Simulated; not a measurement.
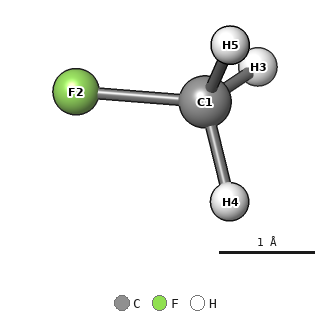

The structure as given in the input (ball-and-stick view, seen at a tilt; atoms are numbered from 1 in the order of the input).

# Molecular dynamics of CH$_{3}$F (part 1 of 3)

System: CH$_{3}$F, SMILES CF.
Method: RKS r2SCAN/6-31G*.

It belongs to a series of runs on one base structure; here: dynamics from the start. Figures and captions count atoms from 1; the log counts them from 0 in places.

### Input
```yaml
crystal:
  periodic: [false, false, false]
  atoms:
    - { symbol: C, position_ang: [-0.047686, 0.030963, 0.007349] }
    - { symbol: F, position_ang: [1.103019, -0.716258, -0.169998] }
    - { symbol: H, position_ang: [-0.923838, -0.626007, -0.057563] }
    - { symbol: H, position_ang: [-0.108326, 0.799674, -0.772956] }
    - { symbol: H, position_ang: [-0.02318, 0.511619, 0.993168] }
basis:
  gaussian: { orbitals: "6-31G*" }
hamiltonian:
  xc: r2scan
md:
  timestep: 0.5
  n_steps: 250
  ensemble: nve
  temperature: 500.0
  initial_velocities: maxwell_boltzmann
  seed: 696693
  masses: [{ species: H, mass: 10.0 }]
```

Machine: 1 thread of Intel Xeon (Sapphire Rapids), 32 GiB of memory available, shared host.

Launched with:
```bash
dft run input.yaml --threads 1 --pin off --max-ram 2048MiB --backend cpu --events-out ev --progress --plain --runs-dir out
```

### What the program printed
```
Engine: dft, x86_64-unknown-linux-gnu
Functional definition: r2SCAN
  parameter k0 = 0.174
  parameter k1 = 0.065
  parameter a1 = 4.9479
  exchange = r2scan_x(k0 = k0, k1 = k1, a1 = a1)
  correlation = r2scan_c
431 factors; their error is unknown
mean field evaluation 1: about -3798.6781 eV, gradient 2.8e1 eV
mean field evaluation 2: about -3798.4579 eV, gradient 3.0e1 eV
mean field evaluation 4: about -3800.3094 eV, gradient 7.6e-1 eV
mean field evaluation 8: about -3800.2829 eV, gradient 1.6e-1 eV
mean field -3800.28297470 eV, -139.6578233958 hartree, gradient 6.8e-5 eV, S^2 0.000000; 0 other end points of the search recorded, 0 dependent functions left out
the calculation of the forces begins
reference -3800.28297876 eV, -139.6578235451 hartree; 9, 9 occupied and 27, 27 virtual orbitals, 431 factors
md step     0: t =     0.00 fs  T =   500.0 K  F+E_penalty+E_count = -3800.28297470 eV  E_kin = 0.193890 eV  conserved = -3800.08908470 eV  (23 SCF iters)
these checks for a lower state are left out or cut short: starts, cluster_reference, orbital_swaps, neighbouring_geometries, increment
431 factors; their error is unknown
mean field evaluation 16: about -3800.3087 eV, gradient 4.1e-1 eV
mean field -3800.28188010 eV, -139.6577831700 hartree, gradient 1.2e-5 eV, S^2 0.000000; 0 other end points of the search recorded, 0 dependent functions left out
the calculation of the forces begins
reference -3800.28188416 eV, -139.6577833193 hartree; 9, 9 occupied and 27, 27 virtual orbitals, 431 factors
md step     1: t =     0.50 fs  T =   497.2 K  F+E_penalty+E_count = -3800.28188010 eV  E_kin = 0.192797 eV  conserved = -3800.08908311 eV  (27 SCF iters)
[... from here on the SCF iterations and repeated set-up lines of each step are left out, up to the last step ...]
md step     2: t =     1.00 fs  T =   489.0 K  F+E_penalty+E_count = -3800.27870850 eV  E_kin = 0.189633 eV  conserved = -3800.08907555 eV  (27 SCF iters)
md step     3: t =     1.50 fs  T =   475.8 K  F+E_penalty+E_count = -3800.27358548 eV  E_kin = 0.184523 eV  conserved = -3800.08906238 eV  (26 SCF iters)
md step     4: t =     2.00 fs  T =   458.2 K  F+E_penalty+E_count = -3800.26672432 eV  E_kin = 0.177680 eV  conserved = -3800.08904453 eV  (27 SCF iters)
md step     5: t =     2.50 fs  T =   436.8 K  F+E_penalty+E_count = -3800.25841284 eV  E_kin = 0.169390 eV  conserved = -3800.08902303 eV  (27 SCF iters)
md step     6: t =     3.00 fs  T =   412.6 K  F+E_penalty+E_count = -3800.24899564 eV  E_kin = 0.159996 eV  conserved = -3800.08899935 eV  (27 SCF iters)
md step     7: t =     3.50 fs  T =   386.5 K  F+E_penalty+E_count = -3800.23885172 eV  E_kin = 0.149877 eV  conserved = -3800.08897501 eV  (28 SCF iters)
md step     8: t =     4.00 fs  T =   359.5 K  F+E_penalty+E_count = -3800.22837036 eV  E_kin = 0.139419 eV  conserved = -3800.08895155 eV  (28 SCF iters)
md step     9: t =     4.50 fs  T =   332.7 K  F+E_penalty+E_count = -3800.21792618 eV  E_kin = 0.128996 eV  conserved = -3800.08893046 eV  (28 SCF iters)
md step    10: t =     5.00 fs  T =   306.7 K  F+E_penalty+E_count = -3800.20785588 eV  E_kin = 0.118943 eV  conserved = -3800.08891299 eV  (28 SCF iters)
md step    11: t =     5.50 fs  T =   282.5 K  F+E_penalty+E_count = -3800.19843829 eV  E_kin = 0.109538 eV  conserved = -3800.08890009 eV  (28 SCF iters)
md step    12: t =     6.00 fs  T =   260.4 K  F+E_penalty+E_count = -3800.18987939 eV  E_kin = 0.100987 eV  conserved = -3800.08889233 eV  (27 SCF iters)
md step    13: t =     6.50 fs  T =   240.9 K  F+E_penalty+E_count = -3800.18230339 eV  E_kin = 0.093414 eV  conserved = -3800.08888982 eV  (27 SCF iters)
md step    14: t =     7.00 fs  T =   224.0 K  F+E_penalty+E_count = -3800.17575045 eV  E_kin = 0.086858 eV  conserved = -3800.08889232 eV  (27 SCF iters)
md step    15: t =     7.50 fs  T =   209.6 K  F+E_penalty+E_count = -3800.17018081 eV  E_kin = 0.081282 eV  conserved = -3800.08889918 eV  (28 SCF iters)
md step    16: t =     8.00 fs  T =   197.5 K  F+E_penalty+E_count = -3800.16548488 eV  E_kin = 0.076575 eV  conserved = -3800.08890946 eV  (23 SCF iters)
md step    17: t =     8.50 fs  T =   187.2 K  F+E_penalty+E_count = -3800.16149798 eV  E_kin = 0.072576 eV  conserved = -3800.08892203 eV  (28 SCF iters)
md step    18: t =     9.00 fs  T =   178.1 K  F+E_penalty+E_count = -3800.15801839 eV  E_kin = 0.069083 eV  conserved = -3800.08893564 eV  (27 SCF iters)
md step    19: t =     9.50 fs  T =   169.9 K  F+E_penalty+E_count = -3800.15482729 eV  E_kin = 0.065878 eV  conserved = -3800.08894910 eV  (28 SCF iters)
md step    20: t =    10.00 fs  T =   161.8 K  F+E_penalty+E_count = -3800.15170854 eV  E_kin = 0.062747 eV  conserved = -3800.08896111 eV  (27 SCF iters)
md step    21: t =    10.50 fs  T =   153.4 K  F+E_penalty+E_count = -3800.14846797 eV  E_kin = 0.059497 eV  conserved = -3800.08897064 eV  (28 SCF iters)
md step    22: t =    11.00 fs  T =   144.3 K  F+E_penalty+E_count = -3800.14495013 eV  E_kin = 0.055973 eV  conserved = -3800.08897702 eV  (27 SCF iters)
md step    23: t =    11.50 fs  T =   134.3 K  F+E_penalty+E_count = -3800.14105148 eV  E_kin = 0.052072 eV  conserved = -3800.08897953 eV  (28 SCF iters)
md step    24: t =    12.00 fs  T =   123.1 K  F+E_penalty+E_count = -3800.13673059 eV  E_kin = 0.047753 eV  conserved = -3800.08897777 eV  (28 SCF iters)
md step    25: t =    12.50 fs  T =   111.0 K  F+E_penalty+E_count = -3800.13201378 eV  E_kin = 0.043042 eV  conserved = -3800.08897173 eV  (27 SCF iters)
md step    26: t =    13.00 fs  T =    98.1 K  F+E_penalty+E_count = -3800.12699611 eV  E_kin = 0.038034 eV  conserved = -3800.08896163 eV  (28 SCF iters)
md step    27: t =    13.50 fs  T =    84.8 K  F+E_penalty+E_count = -3800.12183776 eV  E_kin = 0.032890 eV  conserved = -3800.08894798 eV  (27 SCF iters)
md step    28: t =    14.00 fs  T =    71.8 K  F+E_penalty+E_count = -3800.11675595 eV  E_kin = 0.027824 eV  conserved = -3800.08893156 eV  (28 SCF iters)
md step    29: t =    14.50 fs  T =    59.6 K  F+E_penalty+E_count = -3800.11201239 eV  E_kin = 0.023099 eV  conserved = -3800.08891336 eV  (27 SCF iters)
md step    30: t =    15.00 fs  T =    49.0 K  F+E_penalty+E_count = -3800.10789671 eV  E_kin = 0.019002 eV  conserved = -3800.08889425 eV  (27 SCF iters)
md step    31: t =    15.50 fs  T =    40.8 K  F+E_penalty+E_count = -3800.10470875 eV  E_kin = 0.015833 eV  conserved = -3800.08887621 eV  (27 SCF iters)
md step    32: t =    16.00 fs  T =    35.8 K  F+E_penalty+E_count = -3800.10273558 eV  E_kin = 0.013875 eV  conserved = -3800.08886022 eV  (27 SCF iters)
md step    33: t =    16.50 fs  T =    34.5 K  F+E_penalty+E_count = -3800.10223179 eV  E_kin = 0.013384 eV  conserved = -3800.08884753 eV  (24 SCF iters)
md step    34: t =    17.00 fs  T =    37.5 K  F+E_penalty+E_count = -3800.10339934 eV  E_kin = 0.014560 eV  conserved = -3800.08883919 eV  (28 SCF iters)
md step    35: t =    17.50 fs  T =    45.2 K  F+E_penalty+E_count = -3800.10637076 eV  E_kin = 0.017535 eV  conserved = -3800.08883593 eV  (27 SCF iters)
md step    36: t =    18.00 fs  T =    57.7 K  F+E_penalty+E_count = -3800.11119696 eV  E_kin = 0.022359 eV  conserved = -3800.08883829 eV  (28 SCF iters)
md step    37: t =    18.50 fs  T =    74.8 K  F+E_penalty+E_count = -3800.11784024 eV  E_kin = 0.028994 eV  conserved = -3800.08884624 eV  (27 SCF iters)
md step    38: t =    19.00 fs  T =    96.2 K  F+E_penalty+E_count = -3800.12617393 eV  E_kin = 0.037315 eV  conserved = -3800.08885942 eV  (28 SCF iters)
md step    39: t =    19.50 fs  T =   121.5 K  F+E_penalty+E_count = -3800.13598799 eV  E_kin = 0.047111 eV  conserved = -3800.08887713 eV  (27 SCF iters)
md step    40: t =    20.00 fs  T =   149.8 K  F+E_penalty+E_count = -3800.14700037 eV  E_kin = 0.058102 eV  conserved = -3800.08889836 eV  (28 SCF iters)
md step    41: t =    20.50 fs  T =   180.4 K  F+E_penalty+E_count = -3800.15887293 eV  E_kin = 0.069951 eV  conserved = -3800.08892192 eV  (27 SCF iters)
md step    42: t =    21.00 fs  T =   212.2 K  F+E_penalty+E_count = -3800.17123062 eV  E_kin = 0.082284 eV  conserved = -3800.08894648 eV  (28 SCF iters)
md step    43: t =    21.50 fs  T =   244.2 K  F+E_penalty+E_count = -3800.18368224 eV  E_kin = 0.094712 eV  conserved = -3800.08897069 eV  (28 SCF iters)
md step    44: t =    22.00 fs  T =   275.5 K  F+E_penalty+E_count = -3800.19584167 eV  E_kin = 0.106848 eV  conserved = -3800.08899342 eV  (27 SCF iters)
md step    45: t =    22.50 fs  T =   305.2 K  F+E_penalty+E_count = -3800.20734739 eV  E_kin = 0.118334 eV  conserved = -3800.08901352 eV  (27 SCF iters)
md step    46: t =    23.00 fs  T =   332.3 K  F+E_penalty+E_count = -3800.21788028 eV  E_kin = 0.128850 eV  conserved = -3800.08903009 eV  (27 SCF iters)
md step    47: t =    23.50 fs  T =   356.2 K  F+E_penalty+E_count = -3800.22717817 eV  E_kin = 0.138136 eV  conserved = -3800.08904245 eV  (27 SCF iters)
md step    48: t =    24.00 fs  T =   376.5 K  F+E_penalty+E_count = -3800.23504723 eV  E_kin = 0.145997 eV  conserved = -3800.08905047 eV  (27 SCF iters)
md step    49: t =    24.50 fs  T =   392.8 K  F+E_penalty+E_count = -3800.24136787 eV  E_kin = 0.152315 eV  conserved = -3800.08905322 eV  (27 SCF iters)
md step    50: t =    25.00 fs  T =   405.0 K  F+E_penalty+E_count = -3800.24610013 eV  E_kin = 0.157049 eV  conserved = -3800.08905125 eV  (27 SCF iters)
md step    51: t =    25.50 fs  T =   413.2 K  F+E_penalty+E_count = -3800.24928092 eV  E_kin = 0.160236 eV  conserved = -3800.08904468 eV  (23 SCF iters)
md step    52: t =    26.00 fs  T =   417.7 K  F+E_penalty+E_count = -3800.25101994 eV  E_kin = 0.161986 eV  conserved = -3800.08903412 eV  (27 SCF iters)
md step    53: t =    26.50 fs  T =   419.0 K  F+E_penalty+E_count = -3800.25149040 eV  E_kin = 0.162470 eV  conserved = -3800.08902036 eV  (27 SCF iters)
md step    54: t =    27.00 fs  T =   417.5 K  F+E_penalty+E_count = -3800.25091626 eV  E_kin = 0.161912 eV  conserved = -3800.08900438 eV  (27 SCF iters)
md step    55: t =    27.50 fs  T =   414.1 K  F+E_penalty+E_count = -3800.24955604 eV  E_kin = 0.160569 eV  conserved = -3800.08898735 eV  (28 SCF iters)
md step    56: t =    28.00 fs  T =   409.3 K  F+E_penalty+E_count = -3800.24768401 eV  E_kin = 0.158713 eV  conserved = -3800.08897061 eV  (27 SCF iters)
md step    57: t =    28.50 fs  T =   403.9 K  F+E_penalty+E_count = -3800.24556956 eV  E_kin = 0.156614 eV  conserved = -3800.08895537 eV  (27 SCF iters)
md step    58: t =    29.00 fs  T =   398.5 K  F+E_penalty+E_count = -3800.24345671 eV  E_kin = 0.154514 eV  conserved = -3800.08894289 eV  (28 SCF iters)
md step    59: t =    29.50 fs  T =   393.5 K  F+E_penalty+E_count = -3800.24154451 eV  E_kin = 0.152610 eV  conserved = -3800.08893422 eV  (28 SCF iters)
md step    60: t =    30.00 fs  T =   389.5 K  F+E_penalty+E_count = -3800.23997069 eV  E_kin = 0.151041 eV  conserved = -3800.08893011 eV  (27 SCF iters)
md step    61: t =    30.50 fs  T =   386.5 K  F+E_penalty+E_count = -3800.23879989 eV  E_kin = 0.149869 eV  conserved = -3800.08893095 eV  (27 SCF iters)
md step    62: t =    31.00 fs  T =   384.4 K  F+E_penalty+E_count = -3800.23801787 eV  E_kin = 0.149081 eV  conserved = -3800.08893667 eV  (28 SCF iters)
md step    63: t =    31.50 fs  T =   383.2 K  F+E_penalty+E_count = -3800.23753240 eV  E_kin = 0.148586 eV  conserved = -3800.08894679 eV  (28 SCF iters)
md step    64: t =    32.00 fs  T =   382.2 K  F+E_penalty+E_count = -3800.23718115 eV  E_kin = 0.148221 eV  conserved = -3800.08896042 eV  (27 SCF iters)
md step    65: t =    32.50 fs  T =   381.1 K  F+E_penalty+E_count = -3800.23674594 eV  E_kin = 0.147770 eV  conserved = -3800.08897633 eV  (26 SCF iters)
md step    66: t =    33.00 fs  T =   379.0 K  F+E_penalty+E_count = -3800.23597210 eV  E_kin = 0.146979 eV  conserved = -3800.08899307 eV  (27 SCF iters)
md step    67: t =    33.50 fs  T =   375.4 K  F+E_penalty+E_count = -3800.23459133 eV  E_kin = 0.145582 eV  conserved = -3800.08900906 eV  (27 SCF iters)
md step    68: t =    34.00 fs  T =   369.6 K  F+E_penalty+E_count = -3800.23234627 eV  E_kin = 0.143323 eV  conserved = -3800.08902290 eV  (23 SCF iters)
md step    69: t =    34.50 fs  T =   361.0 K  F+E_penalty+E_count = -3800.22901390 eV  E_kin = 0.139981 eV  conserved = -3800.08903327 eV  (26 SCF iters)
md step    70: t =    35.00 fs  T =   349.1 K  F+E_penalty+E_count = -3800.22442666 eV  E_kin = 0.135388 eV  conserved = -3800.08903901 eV  (27 SCF iters)
md step    71: t =    35.50 fs  T =   333.8 K  F+E_penalty+E_count = -3800.21848950 eV  E_kin = 0.129450 eV  conserved = -3800.08903946 eV  (27 SCF iters)
md step    72: t =    36.00 fs  T =   315.0 K  F+E_penalty+E_count = -3800.21119097 eV  E_kin = 0.122157 eV  conserved = -3800.08903433 eV  (27 SCF iters)
md step    73: t =    36.50 fs  T =   292.9 K  F+E_penalty+E_count = -3800.20260829 eV  E_kin = 0.113585 eV  conserved = -3800.08902366 eV  (27 SCF iters)
md step    74: t =    37.00 fs  T =   267.9 K  F+E_penalty+E_count = -3800.19290607 eV  E_kin = 0.103898 eV  conserved = -3800.08900805 eV  (26 SCF iters)
md step    75: t =    37.50 fs  T =   240.7 K  F+E_penalty+E_count = -3800.18232825 eV  E_kin = 0.093340 eV  conserved = -3800.08898832 eV  (27 SCF iters)
md step    76: t =    38.00 fs  T =   212.0 K  F+E_penalty+E_count = -3800.17118489 eV  E_kin = 0.082219 eV  conserved = -3800.08896560 eV  (27 SCF iters)
md step    77: t =    38.50 fs  T =   182.8 K  F+E_penalty+E_count = -3800.15983404 eV  E_kin = 0.070893 eV  conserved = -3800.08894125 eV  (27 SCF iters)
md step    78: t =    39.00 fs  T =   154.1 K  F+E_penalty+E_count = -3800.14866040 eV  E_kin = 0.059744 eV  conserved = -3800.08891671 eV  (28 SCF iters)
md step    79: t =    39.50 fs  T =   126.8 K  F+E_penalty+E_count = -3800.13805229 eV  E_kin = 0.049159 eV  conserved = -3800.08889345 eV  (28 SCF iters)
md step    80: t =    40.00 fs  T =   101.9 K  F+E_penalty+E_count = -3800.12837852 eV  E_kin = 0.039506 eV  conserved = -3800.08887280 eV  (27 SCF iters)
md step    81: t =    40.50 fs  T =    80.2 K  F+E_penalty+E_count = -3800.11996691 eV  E_kin = 0.031111 eV  conserved = -3800.08885586 eV  (28 SCF iters)
md step    82: t =    41.00 fs  T =    62.5 K  F+E_penalty+E_count = -3800.11308620 eV  E_kin = 0.024243 eV  conserved = -3800.08884359 eV  (28 SCF iters)
md step    83: t =    41.50 fs  T =    49.2 K  F+E_penalty+E_count = -3800.10793175 eV  E_kin = 0.019095 eV  conserved = -3800.08883649 eV  (21 SCF iters)
md step    84: t =    42.00 fs  T =    40.7 K  F+E_penalty+E_count = -3800.10461709 eV  E_kin = 0.015782 eV  conserved = -3800.08883473 eV  (21 SCF iters)
md step    85: t =    42.50 fs  T =    37.0 K  F+E_penalty+E_count = -3800.10317066 eV  E_kin = 0.014333 eV  conserved = -3800.08883816 eV  (21 SCF iters)
md step    86: t =    43.00 fs  T =    37.9 K  F+E_penalty+E_count = -3800.10353814 eV  E_kin = 0.014692 eV  conserved = -3800.08884630 eV  (24 SCF iters)
md step    87: t =    43.50 fs  T =    43.1 K  F+E_penalty+E_count = -3800.10558976 eV  E_kin = 0.016731 eV  conserved = -3800.08885845 eV  (21 SCF iters)
md step    88: t =    44.00 fs  T =    52.2 K  F+E_penalty+E_count = -3800.10913165 eV  E_kin = 0.020258 eV  conserved = -3800.08887373 eV  (28 SCF iters)
md step    89: t =    44.50 fs  T =    64.5 K  F+E_penalty+E_count = -3800.11392016 eV  E_kin = 0.025029 eV  conserved = -3800.08889104 eV  (28 SCF iters)
md step    90: t =    45.00 fs  T =    79.3 K  F+E_penalty+E_count = -3800.11967840 eV  E_kin = 0.030769 eV  conserved = -3800.08890936 eV  (28 SCF iters)
md step    91: t =    45.50 fs  T =    95.9 K  F+E_penalty+E_count = -3800.12611326 eV  E_kin = 0.037186 eV  conserved = -3800.08892762 eV  (27 SCF iters)
md step    92: t =    46.00 fs  T =   113.4 K  F+E_penalty+E_count = -3800.13293235 eV  E_kin = 0.043987 eV  conserved = -3800.08894486 eV  (28 SCF iters)
md step    93: t =    46.50 fs  T =   131.3 K  F+E_penalty+E_count = -3800.13986000 eV  E_kin = 0.050900 eV  conserved = -3800.08896018 eV  (28 SCF iters)
md step    94: t =    47.00 fs  T =   148.7 K  F+E_penalty+E_count = -3800.14665157 eV  E_kin = 0.057679 eV  conserved = -3800.08897284 eV  (27 SCF iters)
md step    95: t =    47.50 fs  T =   165.4 K  F+E_penalty+E_count = -3800.15310552 eV  E_kin = 0.064123 eV  conserved = -3800.08898225 eV  (26 SCF iters)
md step    96: t =    48.00 fs  T =   180.7 K  F+E_penalty+E_count = -3800.15907287 eV  E_kin = 0.070085 eV  conserved = -3800.08898800 eV  (27 SCF iters)
md step    97: t =    48.50 fs  T =   194.6 K  F+E_penalty+E_count = -3800.16446357 eV  E_kin = 0.075474 eV  conserved = -3800.08898986 eV  (27 SCF iters)
md step    98: t =    49.00 fs  T =   207.0 K  F+E_penalty+E_count = -3800.16924979 eV  E_kin = 0.080262 eV  conserved = -3800.08898800 eV  (27 SCF iters)
md step    99: t =    49.50 fs  T =   217.9 K  F+E_penalty+E_count = -3800.17346471 eV  E_kin = 0.084482 eV  conserved = -3800.08898254 eV  (27 SCF iters)
md step   100: t =    50.00 fs  T =   227.5 K  F+E_penalty+E_count = -3800.17719853 eV  E_kin = 0.088224 eV  conserved = -3800.08897404 eV  (26 SCF iters)
md step   101: t =    50.50 fs  T =   236.3 K  F+E_penalty+E_count = -3800.18058959 eV  E_kin = 0.091626 eV  conserved = -3800.08896327 eV  (27 SCF iters)
md step   102: t =    51.00 fs  T =   244.6 K  F+E_penalty+E_count = -3800.18381217 eV  E_kin = 0.094861 eV  conserved = -3800.08895120 eV  (27 SCF iters)
md step   103: t =    51.50 fs  T =   253.0 K  F+E_penalty+E_count = -3800.18706081 eV  E_kin = 0.098122 eV  conserved = -3800.08893895 eV  (27 SCF iters)
md step   104: t =    52.00 fs  T =   262.0 K  F+E_penalty+E_count = -3800.19053230 eV  E_kin = 0.101605 eV  conserved = -3800.08892773 eV  (24 SCF iters)
md step   105: t =    52.50 fs  T =   272.0 K  F+E_penalty+E_count = -3800.19440652 eV  E_kin = 0.105488 eV  conserved = -3800.08891871 eV  (27 SCF iters)
md step   106: t =    53.00 fs  T =   283.4 K  F+E_penalty+E_count = -3800.19882769 eV  E_kin = 0.109915 eV  conserved = -3800.08891295 eV  (28 SCF iters)
md step   107: t =    53.50 fs  T =   296.5 K  F+E_penalty+E_count = -3800.20388769 eV  E_kin = 0.114976 eV  conserved = -3800.08891128 eV  (28 SCF iters)
md step   108: t =    54.00 fs  T =   311.3 K  F+E_penalty+E_count = -3800.20961316 eV  E_kin = 0.120699 eV  conserved = -3800.08891418 eV  (28 SCF iters)
md step   109: t =    54.50 fs  T =   327.6 K  F+E_penalty+E_count = -3800.21595775 eV  E_kin = 0.127036 eV  conserved = -3800.08892181 eV  (28 SCF iters)
md step   110: t =    55.00 fs  T =   345.2 K  F+E_penalty+E_count = -3800.22280022 eV  E_kin = 0.133866 eV  conserved = -3800.08893380 eV  (27 SCF iters)
md step   111: t =    55.50 fs  T =   363.6 K  F+E_penalty+E_count = -3800.22994932 eV  E_kin = 0.141000 eV  conserved = -3800.08894951 eV  (28 SCF iters)
md step   112: t =    56.00 fs  T =   382.1 K  F+E_penalty+E_count = -3800.23715422 eV  E_kin = 0.148186 eV  conserved = -3800.08896795 eV  (27 SCF iters)
md step   113: t =    56.50 fs  T =   400.1 K  F+E_penalty+E_count = -3800.24412027 eV  E_kin = 0.155132 eV  conserved = -3800.08898789 eV  (26 SCF iters)
md step   114: t =    57.00 fs  T =   416.5 K  F+E_penalty+E_count = -3800.25052846 eV  E_kin = 0.161520 eV  conserved = -3800.08900798 eV  (27 SCF iters)
md step   115: t =    57.50 fs  T =   430.7 K  F+E_penalty+E_count = -3800.25605683 eV  E_kin = 0.167030 eV  conserved = -3800.08902684 eV  (28 SCF iters)
md step   116: t =    58.00 fs  T =   441.9 K  F+E_penalty+E_count = -3800.26040236 eV  E_kin = 0.171359 eV  conserved = -3800.08904318 eV  (27 SCF iters)
md step   117: t =    58.50 fs  T =   449.3 K  F+E_penalty+E_count = -3800.26330143 eV  E_kin = 0.174246 eV  conserved = -3800.08905590 eV  (27 SCF iters)
md step   118: t =    59.00 fs  T =   452.5 K  F+E_penalty+E_count = -3800.26454772 eV  E_kin = 0.175484 eV  conserved = -3800.08906417 eV  (27 SCF iters)
md step   119: t =    59.50 fs  T =   451.1 K  F+E_penalty+E_count = -3800.26400590 eV  E_kin = 0.174939 eV  conserved = -3800.08906727 eV  (26 SCF iters)
md step   120: t =    60.00 fs  T =   445.0 K  F+E_penalty+E_count = -3800.26162153 eV  E_kin = 0.172556 eV  conserved = -3800.08906506 eV  (27 SCF iters)
md step   121: t =    60.50 fs  T =   434.2 K  F+E_penalty+E_count = -3800.25742495 eV  E_kin = 0.168367 eV  conserved = -3800.08905752 eV  (27 SCF iters)
md step   122: t =    61.00 fs  T =   419.0 K  F+E_penalty+E_count = -3800.25153077 eV  E_kin = 0.162486 eV  conserved = -3800.08904509 eV  (23 SCF iters)
md step   123: t =    61.50 fs  T =   400.0 K  F+E_penalty+E_count = -3800.24413154 eV  E_kin = 0.155103 eV  conserved = -3800.08902852 eV  (28 SCF iters)
md step   124: t =    62.00 fs  T =   377.7 K  F+E_penalty+E_count = -3800.23548678 eV  E_kin = 0.146478 eV  conserved = -3800.08900870 eV  (27 SCF iters)
```

The r2SCAN/6-31G* dynamics run behind this (5 atoms in its input) needed 3.9 min of wall time on one thread of Intel Xeon Platinum 8488C (Sapphire Rapids). The machine was shared, so the time is rough. The program was a development build.
